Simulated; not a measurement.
# BH4O2: nudged elastic band

- system: BH4O2, multiplicity 2
- method: UKS revPBE/6-31G*

It belongs to a series of runs on one base structure; here: band between the two ends. Figures and captions count atoms from 1; the log counts them from 0 in places.

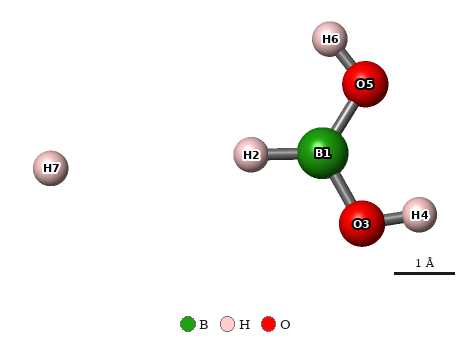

*The structure as given in the input (ball-and-stick view, seen on its broad side; atoms are numbered from 1 in the order of the input).*

Results in brief:

- outcome: converged
- highest image above the start: 0.393 eV
- highest image above the end: 0.347 eV
- hardware: 1 thread of Arm Neoverse V1, 24 GiB of memory available, shared host
- wall time: 6.4 min
- peak memory: 0.12 GiB

Remarks:

Whether the highest image is a saddle point, and of what order, was not checked.

Input file:
```yaml
crystal:
  periodic: [false, false, false]
  atoms:
    - { symbol: B, position_ang: [0.10432, -0.292735, -0.210948] }
    - { symbol: H, position_ang: [-0.02631, -0.076641, 0.970972] }
    - { symbol: O, position_ang: [1.381008, -0.315855, -0.717045] }
    - { symbol: H, position_ang: [1.355954, -0.505185, -1.678374] }
    - { symbol: O, position_ang: [-0.968391, -0.515015, -1.05688] }
    - { symbol: H, position_ang: [-1.808735, -0.468833, -0.564025] }
    - { symbol: H, position_ang: [-0.247745, 0.375664, 4.3299] }
magnetization:
  spin_polarized: true
  initial_magnetization: 1
basis:
  gaussian: { orbitals: "6-31G*" }
hamiltonian:
  xc: revpbe
neb:
  order_check: false
  images: 9
  f_tol: 0.05
  max_iterations: 60
  final_atoms:
    - { symbol: B, position_ang: [-0.01220559, -0.37511008, -0.55731035] }
    - { symbol: H, position_ang: [-0.0007722, 0.09106002, 2.30091638] }
    - { symbol: O, position_ang: [1.1220395, -0.43502922, -1.32585692] }
    - { symbol: H, position_ang: [1.91362896, -0.31139096, -0.77030969] }
    - { symbol: O, position_ang: [-1.24309919, -0.52504711, -1.1431237] }
    - { symbol: H, position_ang: [-1.94675796, -0.45818634, -0.47150984] }
    - { symbol: H, position_ang: [-0.04273253, 0.21510369, 3.04079412] }
  initial_path:
    images:
      - { positions_ang: [[0.10432, -0.292735, -0.210948], [-0.02631, -0.076641, 0.970972], [1.381008, -0.315855, -0.717045], [1.355954, -0.505185, -1.678374], [-0.968391, -0.515015, -1.05688], [-1.808735, -0.468833, -0.564025], [-0.247745, 0.375664, 4.3299]] }
      - { positions_ang: [[0.08322648, -0.23410753, -0.16866738], [-0.02150496, -0.06171648, 1.06486813], [1.34890518, -0.25116115, -0.71434984], [1.38978557, -0.59265455, -1.51466444], [-1.01904792, -0.41289986, -0.98660762], [-1.79245877, -0.54586519, -0.55098905], [-0.19880458, 0.29980476, 3.9440102]] }
      - { positions_ang: [[0.06213296, -0.17548007, -0.12638675], [-0.01669992, -0.04679196, 1.15876425], [1.31680235, -0.1864673, -0.71165469], [1.42361715, -0.6801241, -1.35095487], [-1.06970484, -0.31078472, -0.91633524], [-1.77618253, -0.62289738, -0.53795309], [-0.14986417, 0.22394552, 3.55812039]] }
      - { positions_ang: [[0.04103944, -0.1168526, -0.08410613], [-0.01189488, -0.03186743, 1.25266038], [1.28469953, -0.12177345, -0.70895953], [1.45744872, -0.76759365, -1.18724531], [-1.12036176, -0.20866958, -0.84606286], [-1.7599063, -0.69992956, -0.52491714], [-0.10092375, 0.14808628, 3.17223059]] }
      - { positions_ang: [[0.01994592, -0.05822514, -0.0418255], [-0.00708983, -0.01694291, 1.34655651], [1.25259671, -0.0570796, -0.70626438], [1.49128029, -0.8550632, -1.02353574], [-1.17101868, -0.10655445, -0.77579048], [-1.74363007, -0.77696175, -0.51188119], [-0.05198334, 0.07222704, 2.78634079]] }
      - { positions_ang: [[-0.0011476, 0.00040233, 0.00045512], [-0.00228479, -0.00201839, 1.44045264], [1.22049388, 0.00761425, -0.70356922], [1.52511186, -0.94253274, -0.85982618], [-1.22167559, -0.00443931, -0.7055181], [-1.72735384, -0.85399394, -0.49884524], [-0.00304292, -0.0036322, 2.40045098]] }
      - { positions_ang: [[-0.0033592, -0.07470015, -0.11109797], [-0.00198228, 0.01659729, 1.61254539], [1.20080301, -0.08091444, -0.82802676], [1.60281528, -0.81630439, -0.84192288], [-1.22596031, -0.10856087, -0.79303922], [-1.77123466, -0.77483242, -0.49337816], [-0.01098084, 0.04011498, 2.52851961]] }
      - { positions_ang: [[-0.0055708, -0.14980263, -0.22265107], [-0.00167976, 0.03521297, 1.78463814], [1.18111213, -0.16944314, -0.9524843], [1.6805187, -0.69007603, -0.82401958], [-1.23024503, -0.21268243, -0.88056034], [-1.81511548, -0.6956709, -0.48791108], [-0.01891876, 0.08386216, 2.65658824]] }
      - { positions_ang: [[-0.0077824, -0.22490512, -0.33420416], [-0.00137724, 0.05382866, 1.95673088], [1.16142125, -0.25797183, -1.07694184], [1.75822212, -0.56384768, -0.80611628], [-1.23452975, -0.31680399, -0.96808146], [-1.85899631, -0.61650938, -0.482444], [-0.02685669, 0.12760933, 2.78465686]] }
      - { positions_ang: [[-0.00999399, -0.3000076, -0.44575726], [-0.00107472, 0.07244434, 2.12882363], [1.14173038, -0.34650052, -1.20139938], [1.83592554, -0.43761932, -0.78821298], [-1.23881447, -0.42092555, -1.05560258], [-1.90287713, -0.53734786, -0.47697692], [-0.03479461, 0.17135651, 2.91272549]] }
      - { positions_ang: [[-0.01220559, -0.37511008, -0.55731035], [-0.0007722, 0.09106002, 2.30091638], [1.1220395, -0.43502922, -1.32585692], [1.91362896, -0.31139096, -0.77030969], [-1.24309919, -0.52504711, -1.1431237], [-1.94675796, -0.45818634, -0.47150984], [-0.04273253, 0.21510369, 3.04079412]] }
```

Launched with:
```bash
dft run input.yaml --threads 1 --pin off --max-ram 2048MiB --backend cpu --events-out ev --progress --plain --runs-dir out
```

Log:
```
Engine: dft, aarch64-unknown-linux-gnu
Functional definition: revPBE
  parameter kappa = 1.245
  parameter beta = 0.06672455060314922
  exchange = pbe_x(kappa = kappa, mu = beta*pi^2/3)
  correlation = pbe_c(beta = beta)
599 factors; their error is unknown
mean field evaluation 1: about -4826.9626 eV, gradient 4.4e1 eV
mean field evaluation 2: about -4810.1880 eV, gradient 8.0e1 eV
mean field evaluation 4: about -4833.5660 eV, gradient 2.9e0 eV
mean field evaluation 8: about -4833.6003 eV, gradient 2.3e-1 eV
mean field evaluation 16: about -4833.5691 eV, gradient 3.7e-5 eV
mean field -4833.56914176 eV, -177.6303896489 hartree, gradient 3.7e-5 eV, S^2 0.750001; 0 other end points of the search recorded, 0 dependent functions left out
the calculation of the forces begins
reference -4833.56918249 eV, -177.6303911455 hartree; 13, 12 occupied and 40, 41 virtual orbitals, 599 factors
599 factors; their error is unknown
mean field evaluation 32: about -4833.5231 eV, gradient 2.1e-5 eV
mean field -4833.52311097 eV, -177.6286980486 hartree, gradient 2.1e-5 eV, S^2 0.752361; 0 other end points of the search recorded, 0 dependent functions left out
[... from here on the field's lines of each further geometry are left out, up to the last ...]
NEB iter   1: max|band force component| = 2.712e1 eV/Å  barrier→ = 3.8565 eV  barrier← = 3.8105 eV  Δτ_max = 0.1961 Å  (304 SCF iters)
NEB iter   2: max|band force component| = 1.370e0 eV/Å  barrier→ = 1.0579 eV  barrier← = 1.0119 eV  Δτ_max = 0.1931 Å  (298 SCF iters)
NEB iter   3: max|band force component| = 1.326e0 eV/Å  barrier→ = 0.7476 eV  barrier← = 0.7016 eV  Δτ_max = 0.1966 Å  (290 SCF iters)
NEB iter   4: max|band force component| = 1.002e0 eV/Å  barrier→ = 0.5680 eV  barrier← = 0.5220 eV  Δτ_max = 0.2000 Å  (284 SCF iters)
NEB iter   5: max|band force component| = 8.922e-1 eV/Å  barrier→ = 0.5405 eV  barrier← = 0.4945 eV  Δτ_max = 0.0987 Å  (268 SCF iters)
NEB iter   6: max|band force component| = 9.323e-1 eV/Å  barrier→ = 0.4065 eV  barrier← = 0.3605 eV  Δτ_max = 0.0509 Å  (267 SCF iters)
NEB iter   7: max|band force component| = 8.844e-1 eV/Å  barrier→ = 0.3744 eV  barrier← = 0.3283 eV  Δτ_max = 0.0512 Å  (267 SCF iters)
NEB iter   8: max|band force component| = 4.341e-1 eV/Å  barrier→ = 0.3638 eV  barrier← = 0.3178 eV  CI = image 7  Δτ_max = 0.1007 Å  (260 SCF iters)
NEB iter   9: max|band force component| = 3.968e-1 eV/Å  barrier→ = 0.4081 eV  barrier← = 0.3621 eV  CI = image 7  Δτ_max = 0.0999 Å  (258 SCF iters)
NEB iter  10: max|band force component| = 4.841e-1 eV/Å  barrier→ = 0.4102 eV  barrier← = 0.3642 eV  CI = image 7  Δτ_max = 0.0504 Å  (261 SCF iters)
NEB iter  11: max|band force component| = 5.320e-1 eV/Å  barrier→ = 0.4078 eV  barrier← = 0.3618 eV  CI = image 7  Δτ_max = 0.0250 Å  (257 SCF iters)
NEB iter  12: max|band force component| = 1.741e-1 eV/Å  barrier→ = 0.4062 eV  barrier← = 0.3602 eV  CI = image 7  Δτ_max = 0.0499 Å  (258 SCF iters)
NEB iter  13: max|band force component| = 2.091e-1 eV/Å  barrier→ = 0.4045 eV  barrier← = 0.3585 eV  CI = image 7  Δτ_max = 0.0503 Å  (255 SCF iters)
NEB iter  14: max|band force component| = 3.569e-1 eV/Å  barrier→ = 0.4023 eV  barrier← = 0.3563 eV  CI = image 7  Δτ_max = 0.0250 Å  (263 SCF iters)
NEB iter  15: max|band force component| = 1.917e-1 eV/Å  barrier→ = 0.4013 eV  barrier← = 0.3553 eV  CI = image 7  Δτ_max = 0.0507 Å  (251 SCF iters)
NEB iter  16: max|band force component| = 1.577e-1 eV/Å  barrier→ = 0.3991 eV  barrier← = 0.3531 eV  CI = image 7  Δτ_max = 0.1030 Å  (263 SCF iters)
NEB iter  17: max|band force component| = 1.338e0 eV/Å  barrier→ = 0.3966 eV  barrier← = 0.3506 eV  CI = image 7  Δτ_max = 0.0503 Å  (273 SCF iters)
NEB iter  18: max|band force component| = 5.734e-1 eV/Å  barrier→ = 0.3944 eV  barrier← = 0.3484 eV  CI = image 7  Δτ_max = 0.1019 Å  (264 SCF iters)
NEB iter  19: max|band force component| = 7.374e-1 eV/Å  barrier→ = 0.3937 eV  barrier← = 0.3476 eV  CI = image 7  Δτ_max = 0.0500 Å  (266 SCF iters)
NEB iter  20: max|band force component| = 2.610e-1 eV/Å  barrier→ = 0.3938 eV  barrier← = 0.3478 eV  CI = image 7  Δτ_max = 0.0892 Å  (261 SCF iters)
NEB iter  21: max|band force component| = 9.392e-2 eV/Å  barrier→ = 0.3933 eV  barrier← = 0.3472 eV  CI = image 7  Δτ_max = 0.0603 Å  (260 SCF iters)
NEB iter  22: max|band force component| = 2.376e-1 eV/Å  barrier→ = 0.3932 eV  barrier← = 0.3472 eV  CI = image 7  Δτ_max = 0.0255 Å  (250 SCF iters)
NEB iter  23: max|band force component| = 6.803e-2 eV/Å  barrier→ = 0.3932 eV  barrier← = 0.3472 eV  CI = image 7  Δτ_max = 0.0299 Å  (240 SCF iters)
NEB iter  24: max|band force component| = 8.862e-2 eV/Å  barrier→ = 0.3932 eV  barrier← = 0.3472 eV  CI = image 7  Δτ_max = 0.0121 Å  (245 SCF iters)
the calculation of the forces begins
reference -4833.51568632 eV, -177.6284251975 hartree; 13, 12 occupied and 40, 41 virtual orbitals, 599 factors
599 factors; their error is unknown
mean field evaluation 1824: about -4832.8161 eV, gradient 8.5e0 eV
mean field -4833.17595841 eV, -177.6159404274 hartree, gradient 5.8e-6 eV, S^2 0.752516; 1 other end points of the search recorded, 0 dependent functions left out
the calculation of the forces begins
reference -4833.17598885 eV, -177.6159415459 hartree; 13, 12 occupied and 40, 41 virtual orbitals, 599 factors
NEB iter  25: max|band force component| = 2.372e-2 eV/Å  barrier→ = 0.3932 eV  barrier← = 0.3472 eV  CI = image 7  Δτ_max = 0.0000 Å  (462 SCF iters)
```

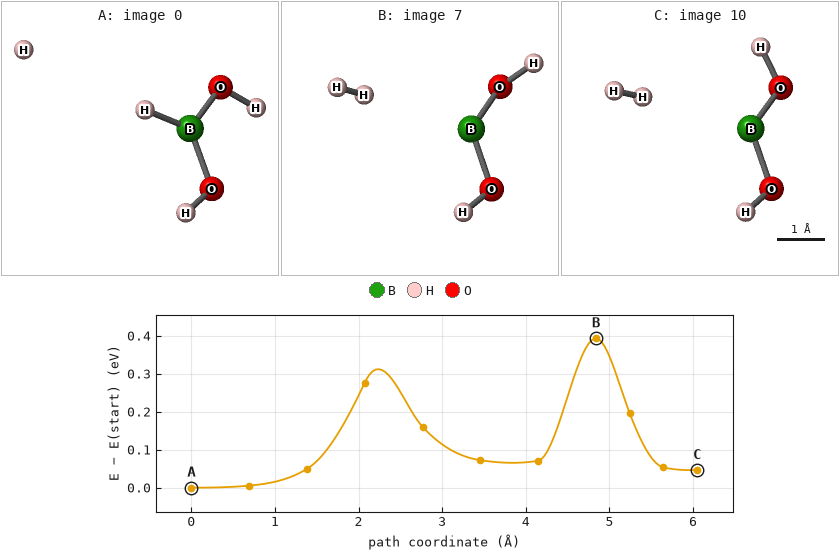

*Images of the last band (counted from 0; ball-and-stick, seen at a tilt) above the energy along the path; the line is a cubic interpolation that uses the forces.*

The highest image is number 7, 0.393 eV above the start and 0.347 eV above the end (the climbing image); the end lies 0.046 eV above the start. The path is 6.05 Å long. The band converged in 25 iterations.

```
Total energy: -4833.17598885 eV, -177.6159415459 hartree
Atom 0 at     0.058140    -0.178231    -0.493167 Å, force     0.000418     0.000241     0.000368 eV/Å
Atom 1 at    -0.129855     0.119926     2.426946 Å, force    -0.000022     0.000014     0.000623 eV/Å
Atom 2 at     1.250383    -0.029037    -1.164793 Å, force    -0.000076    -0.000363     0.000284 eV/Å
Atom 3 at     1.775368    -0.847127    -1.249407 Å, force     0.000290     0.000238    -0.000203 eV/Å
Atom 4 at    -1.110015    -0.515881    -1.130221 Å, force    -0.000685    -0.000369    -0.001394 eV/Å
Atom 5 at    -1.847608    -0.515993    -0.488819 Å, force     0.000133     0.000235     0.000867 eV/Å
Atom 6 at    -0.206312     0.167743     3.173062 Å, force    -0.000058     0.000004    -0.000546 eV/Å
Dipole moment:    -0.093197    -0.315886     0.050436 e Å
this run last wrote the band of iteration 25 to [file]
```

The last band as extended XYZ (Å, eV, eV/Å):
```
7
Properties=species:S:1:pos:R:3:forces:R:3 image=0 energy=-4833.56914
B     0.1043   -0.2927   -0.2109    0.0020  -0.0010   0.0099
H    -0.0263   -0.0766    0.9710    0.0027   0.0027  -0.0113
O     1.3810   -0.3159   -0.7170   -0.0099  -0.0079   0.0015
H     1.3560   -0.5052   -1.6784   -0.0001   0.0068   0.0007
O    -0.9684   -0.5150   -1.0569    0.0038   0.0003  -0.0023
H    -1.8087   -0.4688   -0.5640    0.0016  -0.0010   0.0014
H    -0.2477    0.3757    4.3299   -0.0001   0.0001   0.0002
7
Properties=species:S:1:pos:R:3:forces:R:3 image=1 energy=-4833.56374
B     0.1040   -0.3537   -0.1090    0.0003   0.0006  -0.0026
H    -0.0187   -0.3074    1.0915    0.0008  -0.0029  -0.0022
O     1.3787   -0.3329   -0.6196   -0.0006  -0.0013  -0.0038
H     1.3477   -0.3746   -1.5982    0.0004   0.0001  -0.0039
O    -0.9759   -0.4247   -0.9717    0.0005  -0.0007  -0.0042
H    -1.8128   -0.4311   -0.4709    0.0000  -0.0005  -0.0033
H    -0.2329    0.4256    3.7515   -0.0014   0.0047   0.0199
7
Properties=species:S:1:pos:R:3:forces:R:3 image=2 energy=-4833.51975
B     0.0971   -0.3142   -0.0106    0.0047  -0.0016  -0.0209
H    -0.0302   -0.1993    1.1871    0.0019  -0.0154  -0.0426
O     1.3748   -0.3101   -0.5121    0.0040   0.0003  -0.0169
H     1.3559   -0.4031   -1.4873   -0.0062  -0.0053  -0.0108
O    -0.9807   -0.4421   -0.8681   -0.0038  -0.0021  -0.0170
H    -1.8182   -0.4262   -0.3679    0.0106  -0.0016  -0.0113
H    -0.2088    0.2963    3.1324   -0.0112   0.0257   0.1194
7
Properties=species:S:1:pos:R:3:forces:R:3 image=3 energy=-4833.29257
B     0.0906   -0.3092    0.0729   -0.0185   0.1316   0.1617
H    -0.0514   -0.0904    1.4035    0.0559  -0.1536  -0.6405
O     1.3683   -0.3177   -0.4192    0.0090   0.0612   0.1015
H     1.3729   -0.3873   -1.3998   -0.0584  -0.0547   0.0944
O    -0.9817   -0.4468   -0.7864    0.0279  -0.0251   0.0877
H    -1.8372   -0.4301   -0.3189    0.0002   0.0246   0.0624
H    -0.1716    0.1829    2.5215   -0.0160   0.0161   0.1329
7
Properties=species:S:1:pos:R:3:forces:R:3 image=4 energy=-4833.40874
B     0.0999   -0.4408   -0.1114    0.0239  -0.0476  -0.0559
H    -0.1087    0.0400    1.9482   -0.0213   0.0413   0.1960
O     1.3861   -0.3871   -0.5523   -0.0181  -0.0242  -0.0552
H     1.4264   -0.3679   -1.5364    0.0272   0.0137  -0.0560
O    -0.9993   -0.4493   -0.9386   -0.0090   0.0068  -0.0683
H    -1.8209   -0.4735   -0.4122    0.0006  -0.0126  -0.0284
H    -0.1934    0.2800    2.6762   -0.0033   0.0226   0.0678
7
Properties=species:S:1:pos:R:3:forces:R:3 image=5 energy=-4833.49671
B     0.1212   -0.4403   -0.2661    0.0031   0.0004  -0.0131
H    -0.1365    0.1273    2.3575   -0.0024   0.0059   0.0265
O     1.4011   -0.4204   -0.7300   -0.0012  -0.0013  -0.0132
H     1.4275   -0.4347   -1.7153    0.0006  -0.0045  -0.0118
O    -0.9840   -0.4820   -1.0871    0.0017  -0.0027  -0.0052
H    -1.8049   -0.4846   -0.5594    0.0017  -0.0017  -0.0122
H    -0.2343    0.3362    3.0741   -0.0034   0.0038   0.0289
7
Properties=species:S:1:pos:R:3:forces:R:3 image=6 energy=-4833.49822
B     0.0798   -0.0682   -0.4411    0.0020   0.0113   0.0060
H    -0.1324    0.1939    2.4876   -0.0013   0.0078   0.0059
O     1.3758   -0.1828   -0.8437    0.0125  -0.0135   0.0313
H     1.4670   -0.7710   -1.6289   -0.0291   0.0094  -0.0370
O    -0.9767   -0.6615   -1.0973    0.0138  -0.0170   0.0020
H    -1.8163   -0.4742   -0.6366    0.0037   0.0017  -0.0136
H    -0.2071    0.1653    3.2336   -0.0016   0.0005   0.0053
7
Properties=species:S:1:pos:R:3:forces:R:3 image=7 energy=-4833.17596
B     0.0581   -0.1782   -0.4932    0.0004   0.0002   0.0004
H    -0.1299    0.1199    2.4269    0.0000   0.0000   0.0006
O     1.2504   -0.0290   -1.1648   -0.0001  -0.0004   0.0003
H     1.7754   -0.8471   -1.2494    0.0003   0.0002  -0.0002
O    -1.1100   -0.5159   -1.1302   -0.0007  -0.0004  -0.0014
H    -1.8476   -0.5160   -0.4888    0.0001   0.0002   0.0009
H    -0.2063    0.1677    3.1731   -0.0001   0.0000  -0.0005
7
Properties=species:S:1:pos:R:3:forces:R:3 image=8 energy=-4833.37281
B     0.0720   -0.3787   -0.5413    0.0296  -0.3082  -0.0736
H    -0.1187    0.1299    2.4242    0.0106  -0.0274   0.0026
O     1.1675   -0.1164   -1.3295   -0.1177  -0.1427  -0.2475
H     1.9073   -0.7035   -1.0940    0.2058   0.2156   0.2483
O    -1.1726   -0.4098   -1.1138   -0.0982   0.2197   0.0093
H    -1.8635   -0.5324   -0.4374   -0.0256   0.0285   0.0651
H    -0.2019    0.2124    3.1655   -0.0044   0.0145  -0.0043
7
Properties=species:S:1:pos:R:3:forces:R:3 image=9 energy=-4833.51566
B     0.0531   -0.4559   -0.5897   -0.0026  -0.0135  -0.0088
H    -0.0795    0.0879    2.4071    0.0054  -0.0106  -0.0024
O     1.1275   -0.3318   -1.4339   -0.0046  -0.0412  -0.0193
H     1.9627   -0.4542   -0.9474    0.0104   0.0425   0.0297
O    -1.2174   -0.3949   -1.1042   -0.0082   0.0083  -0.0007
H    -1.8763   -0.4924   -0.3926   -0.0018   0.0128   0.0069
H    -0.1800    0.2427    3.1344    0.0013   0.0017  -0.0055
7
Properties=species:S:1:pos:R:3:forces:R:3 image=10 energy=-4833.52311
B    -0.0122   -0.3751   -0.5573   -0.0004   0.0049   0.0252
H    -0.0008    0.0911    2.3009   -0.0022  -0.0013  -0.0119
O     1.1220   -0.4350   -1.3259    0.0065  -0.0011  -0.0060
H     1.9136   -0.3114   -0.7703   -0.0060  -0.0013  -0.0065
O    -1.2431   -0.5250   -1.1431   -0.0086  -0.0023  -0.0086
H    -1.9468   -0.4582   -0.4715    0.0069  -0.0011  -0.0097
H    -0.0427    0.2151    3.0408    0.0038   0.0023   0.0175
```
